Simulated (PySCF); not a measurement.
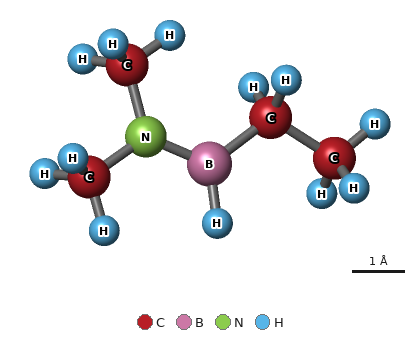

The structure as given in the input (ball-and-stick view, seen at a tilt). Bond lengths as drawn: B–C 1.60 Å, B–H 1.17 Å, B–N 1.38 Å, C–C 1.53 Å, C–H 1.08 to 1.10 Å and C–N 1.45 Å.

Run report: C₄H₁₂BN, NMR shielding calculation

The run: NMR shielding calculation of C₄H₁₂BN, SMILES CCBN(C)C. Method and program: GIAO PBE0/pcSseg-1 NMR shielding, non-relativistic, gas phase (PySCF 2.14.0).

The geometry comes from this level: GFN2-xTB. Figures and captions count atoms from 1; the log counts them from 0 in places.

## The input
```
{"job": {"kind": "nmr", "xc": "PBE0", "basis": "pcSseg-1"}, "charge": 0, "multiplicity": 1}
C      2.799915     0.333236     0.003544
C      1.337185     0.723946    -0.213651
B      0.312236    -0.491515    -0.078359
N     -1.034653    -0.346173    -0.356309
C     -1.671852     0.879166    -0.782314
C     -1.994169    -1.422601    -0.249920
H      3.454124     1.201538    -0.070837
H      2.934350    -0.113190     0.986085
H      3.113261    -0.393715    -0.742394
H      1.257472     1.190409    -1.200514
H      1.083748     1.505935     0.509840
H      0.684896    -1.548626     0.272401
H     -0.938613     1.673159    -0.877324
H     -2.165843     0.737913    -1.749605
H     -2.431981     1.187090    -0.056290
H     -2.778877    -1.169955     0.470981
H     -2.472269    -1.608134    -1.217722
H     -1.497688    -2.332164     0.075972
```

The first line tells a small driver script what to run in PySCF; the rest is the geometry in Å.

Run as:
```bash
OMP_NUM_THREADS=1 python <driver script> task.json out
```

## Output
```
coarse grid: 13936 points
cycle   1  E = -238.8712743591  dE =  4.038e-01  |g| = 4.127e-01  |ddm| = 3.417e+00
cycle   2  E = -238.8693982587  dE =  1.876e-03  |g| = 4.331e-01  |ddm| = 8.269e-01
cycle   3  E = -238.9201900141  dE = -5.079e-02  |g| = 3.771e-02  |ddm| = 4.364e-01
cycle   4  E = -238.9204448092  dE = -2.548e-04  |g| = 1.756e-02  |ddm| = 3.632e-02
cycle   5  E = -238.9205068630  dE = -6.205e-05  |g| = 5.929e-03  |ddm| = 1.340e-02
cycle   6  E = -238.9205131065  dE = -6.243e-06  |g| = 1.853e-03  |ddm| = 4.644e-03
final grid: 131496 points
cycle   7  E = -238.9535263681  dE = -4.597e-05  |g| = 8.910e-03  |ddm| = 2.895e-02
cycle   8  E = -238.9535218308  dE =  4.537e-06  |g| = 9.942e-03  |ddm| = 1.558e-02
cycle   9  E = -238.9535471203  dE = -2.529e-05  |g| = 3.917e-04  |ddm| = 7.988e-03
cycle  10  E = -238.9535471541  dE = -3.383e-08  |g| = 1.526e-04  |ddm| = 4.577e-04
cycle  11  E = -238.9535471599  dE = -5.768e-09  |g| = 3.862e-05  |ddm| = 1.522e-04
cycle  12  E = -238.9535471602  dE = -2.900e-10  |g| = 1.835e-05  |ddm| = 4.024e-05
```

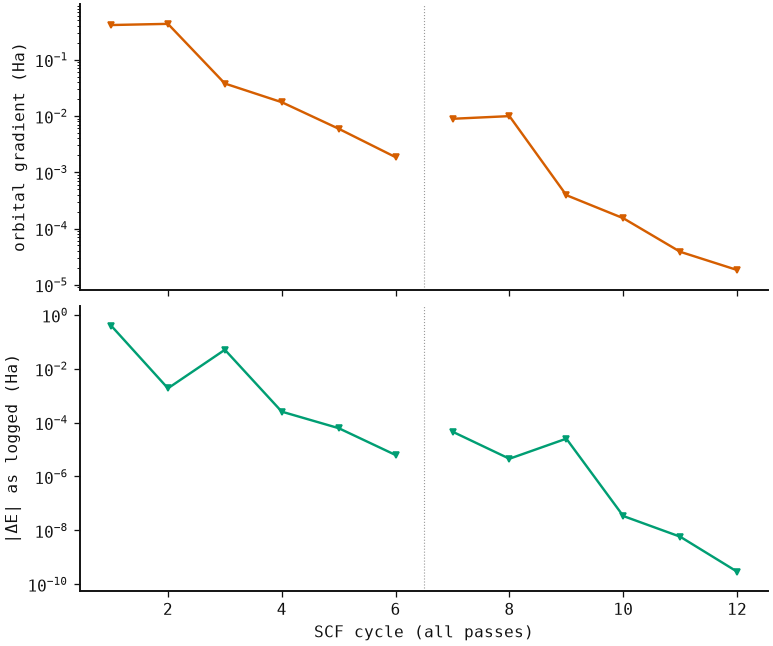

Convergence of the self-consistent field: orbital gradient and size of the energy change against the SCF cycle. The dotted line marks the change from a coarse to the final integration grid. The first 6 cycles use a coarse grid, the final grid takes over at cycle 7, and the field converges after 12 cycles in all.

```
converged SCF energy = -238.9535471602

GIAO shielding tensors (ppm)
atom      isotropic    diamagn.    paramagn.     s11        s22        s33       span
  0 C      172.699     244.301     -71.602    162.391    170.272    185.434     23.043
  1 C      172.929     253.957     -81.028    164.461    176.024    178.302     13.841
  2 B       57.844     197.973    -140.129     24.176     52.951     96.404     72.227
  3 N      136.600     324.918    -188.319     13.772    177.536    218.492    204.720
  4 C      145.840     247.809    -101.969    124.888    130.623    182.008     57.120
  5 C      138.665     244.455    -105.790    109.629    121.720    184.644     75.015
  6 H       30.551      27.992       2.558     25.557     28.636     37.459     11.902
  7 H       30.579      29.681       0.898     26.511     28.560     36.666     10.155
  8 H       30.659      29.377       1.282     26.601     28.657     36.719     10.118
  9 H       30.947      33.856      -2.909     25.319     32.058     35.464     10.146
 10 H       31.012      34.079      -3.067     25.410     31.889     35.738     10.328
 11 H       26.869      34.256      -7.387     25.076     25.520     30.010      4.934
 12 H       28.287      32.417      -4.129     23.055     30.103     31.704      8.650
 13 H       29.182      29.955      -0.774     25.781     26.715     35.049      9.268
 14 H       29.161      30.443      -1.282     25.724     26.709     35.050      9.325
 15 H       28.835      29.012      -0.177     25.283     26.495     34.727      9.444
 16 H       28.836      28.576       0.260     25.264     26.535     34.709      9.445
 17 H       28.273      29.824      -1.551     24.411     27.355     33.052      8.641
```

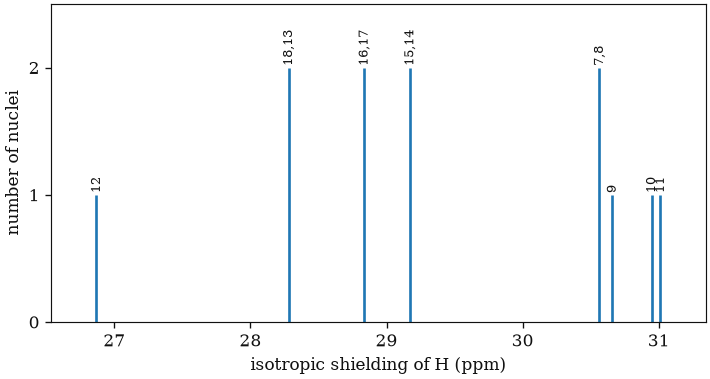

Isotropic shieldings of the hydrogen nuclei in this fixed geometry, labelled by atom number; shielding grows to the right, so chemical shift grows to the left. The least shielded is H12 (26.9 ppm), the most shielded H11 (31.0 ppm).

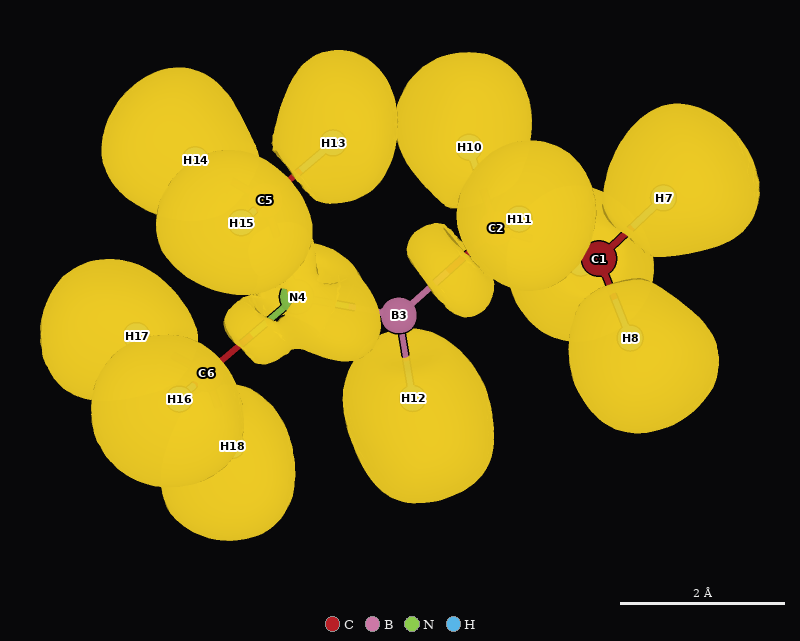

Isosurface of the electron localisation function at 0.75 (yellow), seen at a tilt. Core shells and regions of very low density are left out. Along the contacts the grid gives the following. C–N (1.45 Å): the ELF peaks at about 0.95 between the atoms, as expected for localised, shared-pair bonding.

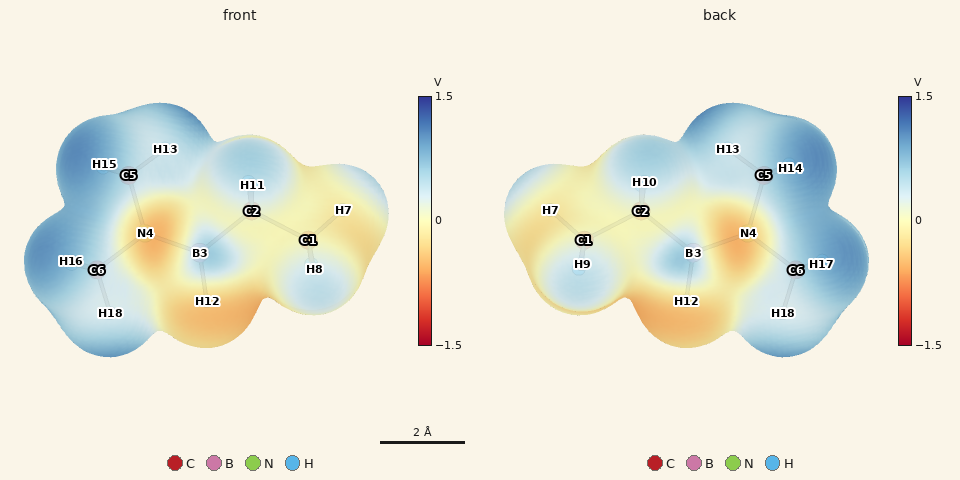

The electrostatic potential painted on the density surface at 0.004 e/bohr³, seen face on and from behind; the colour scale runs from red (negative) to blue (positive).

## Summary

| quantity | value |
| --- | --- |
| outcome | converged |
| total energy | −238.953547 hartree |
| HOMO | −7.20 eV |
| LUMO | 0.67 eV |
| dipole moment | 1.94 D |
| isotropic shielding, C | 138.7 to 172.9 ppm |
| isotropic shielding, B | 57.8 ppm |
| isotropic shielding, N | 136.6 ppm |
| isotropic shielding, H | 26.9 to 31.0 ppm |
| hardware | 1 CPU thread, shared host |
| wall time | 22 s |
| peak memory | 0.73 GiB |

Hardware: one thread of Arm Neoverse V2. The machine was shared with other jobs.
